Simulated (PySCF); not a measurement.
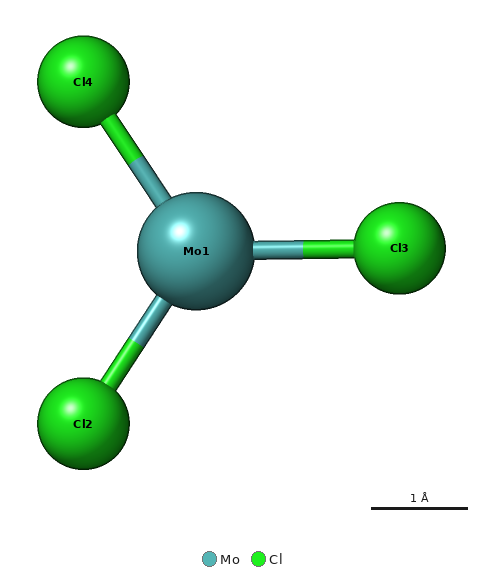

Fig. 1: The structure as given in the input (ball-and-stick view, seen on its broad side; atoms are numbered from 1 in the order of the input). Sticks mark near contacts. Bond lengths as drawn: Cl–Mo 2.15 to 2.16 Å.

# Frequency calculation of MoCl$_{3}$ (charge +1)

MoCl$_{3}$, charge +1, computed with UKS-based PBE0, Mo def2-TZVP with ECP28, Cl def2-TZVP; non-relativistic Hamiltonian with a scalar-relativistic core potential; density fitting (PySCF 2.14.0).

Input
```python
from pyscf import gto, scf, dft
mol = gto.M(atom='''
Mo    -0.019750     0.034235    -0.000000
Cl     2.132192    -0.094828     0.000000
Cl    -1.091676     1.892276    -0.000000
Cl    -0.985219    -1.893298     0.000000''',
    basis={'Mo': 'def2-TZVP', 'Cl': 'def2-TZVP'},
    ecp={'Mo': 'def2-TZVP'},
    charge=1, spin=0)
mf = dft.UKS(mol, xc='PBE0')
mf.grids.atom_grid = (75, 302)
aux = {'Mo': 'def2-universal-JKFIT', 'Cl': 'def2-universal-JKFIT'}
mf = mf.density_fit(auxbasis=aux)
mf.conv_tol = 1e-09
mf.diis_space = 10
mf.max_cycle = 60
mf.verbose = 4
mf.kernel()
```

The script is an equivalent of the set-up of the self-consistent field. The run itself was carried out by a driver, which started from the orbitals of the step before it where there was one and computed the further properties.

Launched with:
```bash
OMP_NUM_THREADS=4 python axn.py task.json out
```

What the program printed
```
init E= -1448.18399629092
  alpha nocc = 32  HOMO = -0.489744895264523  LUMO = -0.3735969264522
  beta  nocc = 32  HOMO = -0.489744895267262  LUMO = -0.3735969264522
  HOMO = -0.489744895265  LUMO = -0.373596926452  gap/eV = 3.16055
cycle= 1 E= -1448.18399629092  delta_E= -1.36e-12  |g|= 1.78e-06  |ddm|= 2.57e-06
  alpha nocc = 32  HOMO = -0.489745374303418  LUMO = -0.373597283490148
  beta  nocc = 32  HOMO = -0.489745374306165  LUMO = -0.373597283490148
  HOMO = -0.489745374303  LUMO = -0.37359728349  gap/eV = 3.16055
Extra cycle  E= -1448.18399629091  delta_E= 6.82e-12  |g|= 4.39e-06  |ddm|= 4.6e-06
converged SCF energy = -1448.18399629091  <S^2> = 0.90400982  2S+1 = 2.148497
```

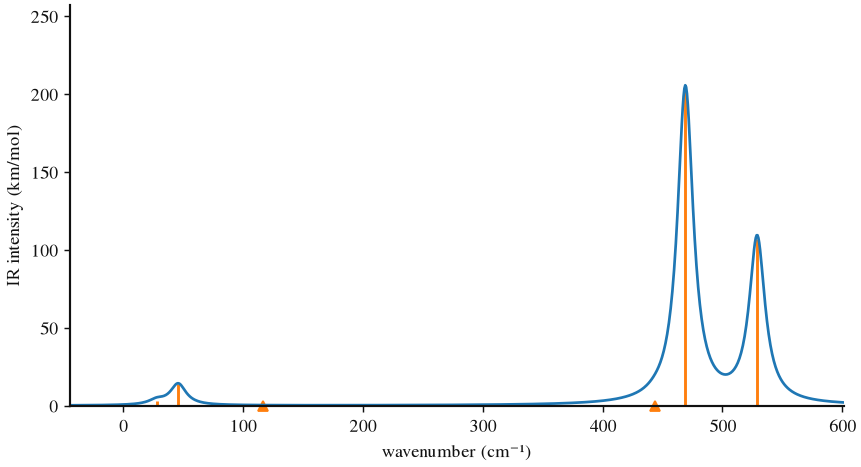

Fig. 2: Harmonic infrared spectrum, unscaled: sticks (degenerate modes added up, dark ones marked on the axis) with a Lorentzian envelope of 16 cm⁻¹ full width, scaled to the tallest stick. 6 modes from 28 to 529 cm⁻¹, none imaginary. The strongest line is at 469 cm⁻¹ (206 km/mol). All modes, in cm⁻¹ (km/mol): 28 (3.0), 46 (13.9), 117 (0.0), 443 (0.9), 469 (206), 529 (107).

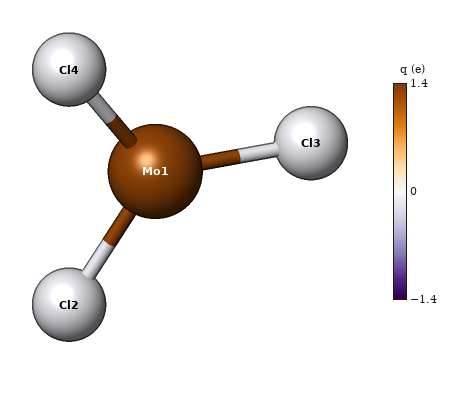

Fig. 3: Mulliken charges, as the colour of each atom (ball-and-stick view, seen at a tilt; atoms are numbered from 1 in the order of the input). By element: Mo +1.30 and Cl −0.10 to −0.09 e.

Summary

| quantity | value |
| --- | --- |
| outcome | converged |
| total energy | −1448.183996 hartree |
| ⟨S²⟩ | 0.904 |
| HOMO | −13.33 eV |
| LUMO | −10.17 eV |
| zero-point energy | 0.003719 hartree |
| wavenumbers, lowest and highest | 28 and 529 cm⁻¹ |
| hardware | 4 threads of Arm Neoverse V2, 24 GiB of memory available, shared host |
| wall time | 2.6 min (CPU time 8.4 min) |
| peak memory | 1.9 GiB |

Checks after the run noted: the SCF density has lower symmetry than the nuclear frame; spin contamination. ⟨S²⟩ is 0.90 against 0.00 for a pure state: the solution is spin-contaminated.
